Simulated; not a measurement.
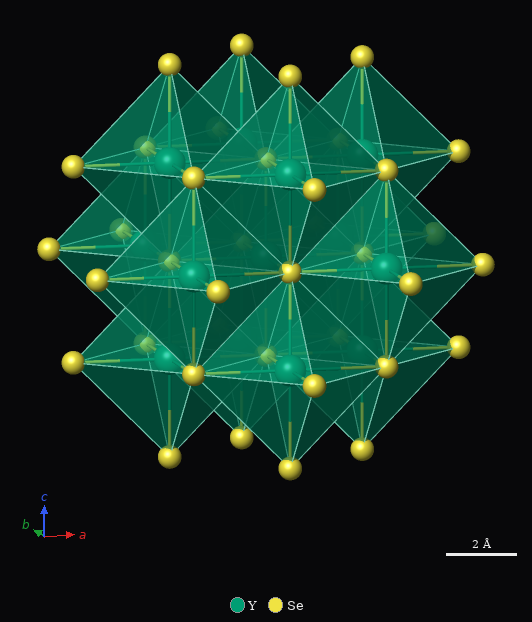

Fig. 1: The structure (polyhedral view of the cell 4 times as large as that of the calculation, set on its symmetry axes, seen slightly off an axis; polyhedra are completed across the faces of the cell).

Run report: YSe, single-point calculation

YSe (Fm-3m, 2 atoms in the cell), computed with DFT r2SCAN, scalar-relativistic, plane waves, PAW, no spin polarisation.

It belongs to a series of runs on one base structure; here: bands on a fine mesh, Fermi surface.

**Input file**
```yaml
crystal:
  lattice:
    - [0.0, 2.8750011342, 2.8750011342]
    - [2.8750011342, 0.0, 2.8750011342]
    - [2.8750011342, 2.8750011342, 0.0]
  atoms:
    - { symbol: "Y", position: [0.5, 0.5, 0.5] }
    - { symbol: Se, position: [0.0, 0.0, 0.0] }
basis:
  ecutwfc: 500
  ecutrho_ratio: 4
kpoints:
  mp_grid: { grid: [10, 10, 10] }
hamiltonian:
  xc: r2scan
scf:
  occupations: { method: gaussian, width: 0.05 }
output:
  forces: true
  stress: true
  eigenvalues: true
  eigenstates:
    nscf_kmesh: { grid: [18, 18, 18] }
    de_dk: true
    e_range: [-2.5, 2.5]
  write_density: true
  write_potential: true
  elf: true
  volumetric_format: npy
```

Machine: 4 threads of AMD EPYC (Zen 5), 64 GiB of memory available, shared host.

Command:
```bash
dft run input.yaml --threads 4 --pin off --max-ram 9216MiB --backend cpu --events-out ev --progress --plain --runs-dir out
```

**Output**
```
Engine: dft, x86_64-unknown-linux-gnu
Pseudopotentials: kind: paw
Pseudopotential: Y, paw, valence charge 11, recommended cutoff 500 eV (meta_gga), Y.paw
Pseudopotential: Se, paw, valence charge 16, recommended cutoff 500 eV (meta_gga), Se.paw
Functional definition: r2SCAN
  parameter k0 = 0.174
  parameter k1 = 0.065
  parameter a1 = 4.9479
  exchange = r2scan_x(k0 = k0, k1 = k1, a1 = a1)
  correlation = r2scan_c
Crystal: 2 atoms, lattice volume = 47.527 Å³
Basis set: ecut = 500 eV, 1243 PW (Γ), exchange–correlation on 120×120×120 points (64 copies of the dense FFT grid, shifted against one another)
Bands: 18, of which v1, the nominal top of the filled ones, is band 14 counted from 1 (13 counted from 0)
Symmetry: 48 space group operations
Space group: Fm-3m (ITA 225), of the structure as read, at distance tolerance 3.6e-5 Å
k-points: 47 of 1000
Non-local potential: Y, projectors of the file, l = 0: 3, l = 1: 2, l = 2: 2, l = 3: 1
Non-local potential: Se, projectors of the file, l = 0: 2, l = 1: 2, l = 2: 3, l = 3: 1
PAW form: soft (Blöchl's): semilocal exchange-correlation on the pseudo side does not see the compensation charge
PAW frozen core: Y, regenerated for the run's functional (the file was generated under x = pbe(κ = 0.804, μ = 0.2195149727645171), c = pbe(β = 0.06672455060314922))
PAW frozen core: Se, regenerated for the run's functional (the file was generated under x = pbe(κ = 0.804, μ = 0.2195149727645171), c = pbe(β = 0.06672455060314922))
PAW one-centre angular grid: Y, 590 points (default); XC on 160 Gauss nodes
PAW one-centre angular grid: Se, 590 points (default); XC on 160 Gauss nodes
Initial density: superposition of atomic densities (neutral atoms: chi_scale 0, normalization atom), corrected by the library's trained network
Initial wavefunctions: pseudopotential atomic-orbital guess
Functional: x = r2scan, c = r2scan; τ floored in thin density (d = 2e-4 eV/Å³)
SCF iter   1: F=—  HF=-9341.836396 eV  |F-HF|=—  |Δ(HF+E_count)|=         —  Δρ=5.94e-3  dr2=2.75e-2  dr2_τ=1.00e-2  ethr=1.77e-3  ⟨swp⟩=5.8  Hψ=3980  notcnv=0
preconditioner: auto → Kerker (q_TF=auto, 2.483 Å⁻¹)  [metal: Δε(μ)=0.044 eV  Ē_g=9.561 eV  σ=0.050 eV  W_gap=0.42  n_scr=14 (ndim 8)  ℏωp=16.2 eV  f_vac=0.000  D(μ)=1.15/eV (n_scr^D=8)]
SCF iter   2: F=—  HF=-9341.886676 eV  |F-HF|=—  |Δ(HF+E_count)|=   5.03e-2  Δρ=4.01e-3  dr2=1.25e-2  dr2_τ=1.34e-4  ethr=1.02e-4  ⟨swp⟩=3.0  Hψ=2042  notcnv=0  defer=17
SCF iter   3: F=—  HF=-9341.884309 eV  |F-HF|=—  |Δ(HF+E_count)|=   2.37e-3  Δρ=1.11e-3  dr2=9.39e-4  dr2_τ=3.94e-5  ethr=4.63e-5  ⟨swp⟩=2.0  Hψ=1184  notcnv=0  defer=17
SCF iter   4: F=—  HF=-9341.884274 eV  |F-HF|=—  |Δ(HF+E_count)|=   3.49e-5  Δρ=5.44e-4  dr2=6.85e-5  dr2_τ=4.61e-6  ethr=3.48e-6  ⟨swp⟩=2.6  Hψ=1504  notcnv=0  defer=17
SCF iter   5: F=—  HF=-9341.884312 eV  |F-HF|=—  |Δ(HF+E_count)|=   3.74e-5  Δρ=1.47e-4  dr2=1.45e-5  dr2_τ=3.20e-7  ethr=2.54e-7  ⟨swp⟩=2.3  Hψ=1136  notcnv=0  defer=17
SCF iter   6: F=—  HF=-9341.884319 eV  |F-HF|=—  |Δ(HF+E_count)|=   6.96e-6  Δρ=3.94e-5  dr2=9.76e-7  dr2_τ=2.44e-8  ethr=5.36e-8  ⟨swp⟩=2.0  Hψ=1042  notcnv=0  defer=17
SCF iter   7: F=—  HF=-9341.884320 eV  |F-HF|=—  |Δ(HF+E_count)|=   7.25e-7  Δρ=9.41e-6  dr2=6.73e-8  dr2_τ=1.25e-9  ethr=3.61e-9  ⟨swp⟩=2.0  Hψ=1050  notcnv=0  defer=17
SCF iter   8: F=—  HF=-9341.884320 eV  |F-HF|=—  |Δ(HF+E_count)|=   8.37e-8  Δρ=3.04e-6  dr2=7.49e-9  dr2_τ=2.54e-10  ethr=2.49e-10  ⟨swp⟩=2.0  Hψ=1191  notcnv=0  defer=17
SCF iter   9: F=—  HF=-9341.884320 eV  |F-HF|=—  |Δ(HF+E_count)|=  7.49e-10  Δρ=7.41e-7  dr2=4.76e-10  dr2_τ=7.41e-12  ethr=2.77e-11  ⟨swp⟩=2.0  Hψ=1046  notcnv=0  defer=17
SCF iter  10: F=-9341.884320 eV  HF=-9341.884320 eV  |F-HF|=3.64e-12  |Δ(HF+E_count)|=  3.27e-11  Δρ=5.87e-8  dr2=1.02e-12  dr2_τ=1.72e-13  ethr=1.00e-12  ⟨swp⟩=5.4  Hψ=4014  notcnv=0
SCF 1 converged in 10 iterations: F = -9341.884320 eV  dr2 = 1.02e-12
  greatest PAW one-centre occupation: 1.000 electrons in one spin orbital (limit 2), on the Se atom at site 1 (counted from 0), in its partial waves of l = 2
```

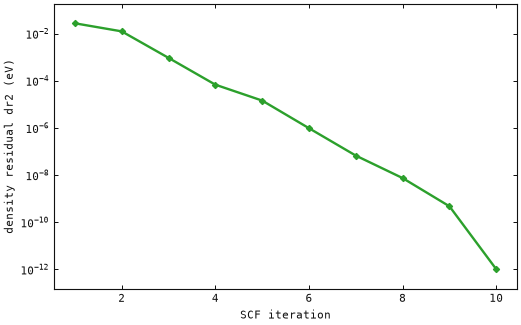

Fig. 2: Convergence of the self-consistent field: density residual dr2 against the SCF iteration. The residual falls at every step.

```
NSCF: frozen V_eff on 195 k-points
SCF converged after 10 iterations
Free energy (F): -9341.884320 eV
Harris-Foulkes:  -9341.884320 eV  (|F-HF|=3.64e-12)
Internal energy: -9341.882766 eV  (E = F + TS)
E sigma→0 (E₀):  -9341.883543 eV
Entropy (-TS):   -0.001553 eV (-0.777 meV/atom)
Fermi energy:    12.987433 eV
--- Per-component energies (eV) ---
  E_band       = -455.307926
  E_kinetic    = 427.587569
  E_local      = -2901.979428  (includes V_loc(G=0)·N_el)
  E_nonlocal   = -546.188358
  E_hartree    = 1360.729917
  E_xc         = -268.932428
  E_vxc        = -331.009700  (∫ρ·V_xc dr)
  E_paw        = -4766.557063  (= ΣΔE_a)
  E_vpaw       = 157.693106  (= ΣTr[D̂ρ^β])
  E_aug_tail   = -0.000208  (compensation charges beyond the density's cutoff)
  E_vtau       = 17.129271  (kinetic-family band-sum trace: ∫τ·v_τ [+ j·A + Jᵃ·Aᵃ] dr)
  E_ewald      = -2644.624043
  E_core_change = -1.918724  (= ΣΔE_core)
  E_smearing   = -0.001553  (= −TS)
  E_closure    = 0.000000  (closes the sum)
  Σ components = -9341.884320   (vs F -9341.884320, Δ=0.00e0)
--- Forces (eV/Å), atoms counted from 1 ---
  atom   1  Y      0.00000000    -0.00000000     0.00000000
  atom   2  Se    -0.00000000     0.00000000     0.00000000
  max |Σ_I F_I| component: 3.31e-29 eV/Å
--- Stress (GPa, compression-positive) ---
        0.421804      -0.000000      -0.000000
        0.000000       0.421804      -0.000000
       -0.000000      -0.000000       0.421804
  P = ⅓ Tr σ = 0.4218 GPa (4.218 kbar)
--- Band table (eV; the first three rows and the last of 47) ---
  k-point 0: bands = ["-37.1837", "-37.1837", "-37.1727", "-37.1727", "-37.1727", "-32.4974", "-11.8042", "-11.8042", "-11.8042", "-3.0670", "9.4379", "9.4379", "9.4379", "12.7385", "12.7385", "12.7385", "13.5458", "13.5458"]
  k-point 1: bands = ["-37.1837", "-37.1837", "-37.1727", "-37.1727", "-37.1727", "-32.4959", "-11.8325", "-11.8057", "-11.8057", "-2.9748", "8.8454", "9.1580", "9.1580", "12.8610", "12.9257", "12.9257", "13.9910", "13.9910"]
  k-point 2: bands = ["-37.1837", "-37.1837", "-37.1727", "-37.1726", "-37.1726", "-32.4919", "-11.9051", "-11.8096", "-11.8096", "-2.7258", "7.7173", "8.5977", "8.5977", "13.0556", "13.4003", "13.4003", "15.1025", "15.1025"]
  k-point 46: bands = ["-37.1845", "-37.1837", "-37.1726", "-37.1725", "-37.1723", "-32.4750", "-11.9595", "-11.9233", "-11.8994", "-2.2734", "7.2409", "7.4315", "7.6246", "12.9584", "14.5853", "15.3343", "16.0225", "16.1761"]
--- Fermi surface from the table of eigenstates, both spin states counted (twice the sheets' area in a run without spin) ---
  How far the three rows differ hints at the mesh's error and does not bound it.
  reading                E - E_F (eV)   area (Å⁻²)  resistivity times mean free path along x, y, z (Ω·m²), under one mean free path over the surface
  by tetrahedra               -0.0088       28.770  1.0626e-15  1.0626e-15  1.0626e-15
  by the states' slopes  not read: the table lacks a row of a band that the level cuts (widen output.eigenstates.e_range, raise output.eigenstates.top_band)
  on every second point        0.0091       27.652  1.1056e-15  1.1056e-15  1.1056e-15
```

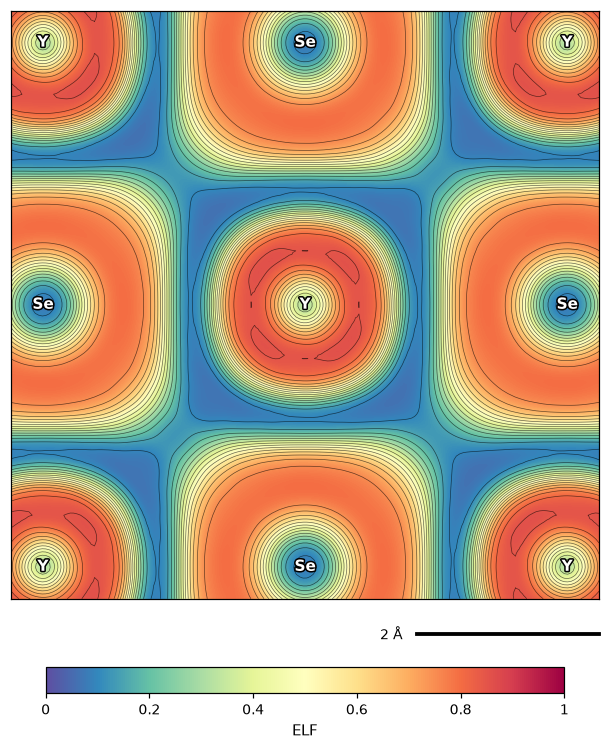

Fig. 3: Electron localisation function on the (010) plane of the conventional cell. The section cuts through Y and Se sites. Y–Se (2.88 Å): the ELF is about 0.25 at the midpoint; no shared pair; the contact is polar. The strong features right at Y lie inside the PAW spheres (semicore, d or f shells) and say nothing about bonding. In a PAW calculation such maps are meaningful between the atoms, not at the nuclei.

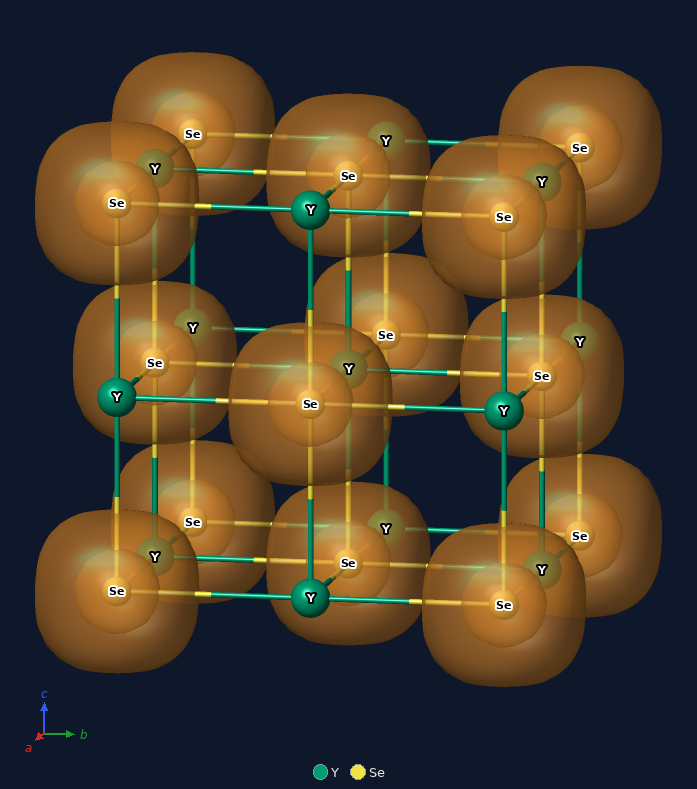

Fig. 4: Isosurface of the electron localisation function at 0.7 (orange), seen slightly off an axis. Core shells and regions of very low density are left out. Sticks mark near contacts. The outline is the cell set on symmetry axes. Along the contacts the grid gives the following. Y–Se (2.88 Å): the ELF is about 0.25 at the midpoint (no shared pair; the contact is polar).

**Summary**

| quantity | value |
| --- | --- |
| outcome | converged |
| space group (tolerance 0.01 Å) | Fm-3m (225) |
| electrons treated | 27 |
| free energy | −9341.8843 eV |
| Fermi energy | 12.987 eV |
| gap on the k-point mesh | none (metallic) |
| pressure | 0.42 GPa |
| largest force (length of the vector) | under 0.001 eV/Å |
| wall time | 2 s (CPU time 6.7 s) |
| peak memory | 0.57 GiB |
